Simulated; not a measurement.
# How the atoms of ZnH₂ vibrate

ZnH₂ (space group P3̄m1, No. 164). Drawn are two of the zone-centre modes. The arrows give direction and relative size of each atom's displacement. Modes computed with PBEsol by linear response (a plane-wave cutoff of 420 eV and 12 × 12 × 6 k-points), at the computed lattice constants.

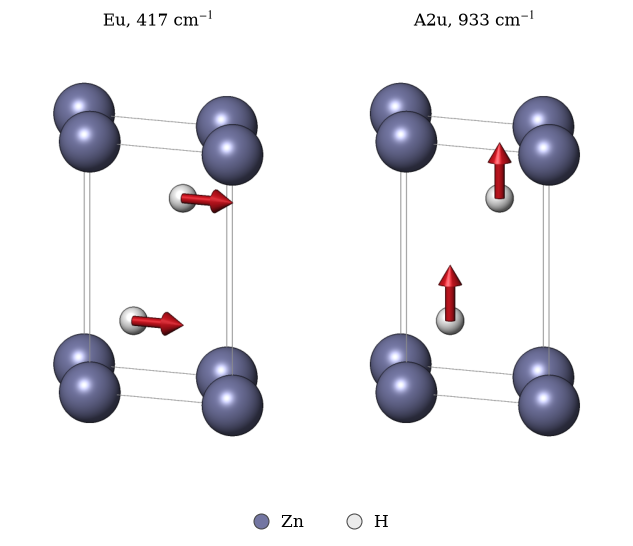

- The Eu mode at 417 cm⁻¹ is twofold, so the motion can also point elsewhere; in it H has 97 % of the kinetic energy. It absorbs infrared light.
- The A2u mode at 933 cm⁻¹: H has 97 % of the kinetic energy. It absorbs infrared light.
- The electric field that a polar vibration sets up near the zone centre splits off a longitudinal mode at a higher frequency, which isn't drawn here.

This is a hypothetical crystal: its structure was drawn up for calculations, not measured.

The run (DFPT phonons, PBEsol, ZnH2, 3 atoms, k-mesh 12×12×6, cutoff 420 eV) took 52 s on 2 threads of Arm Neoverse V1, shared host.
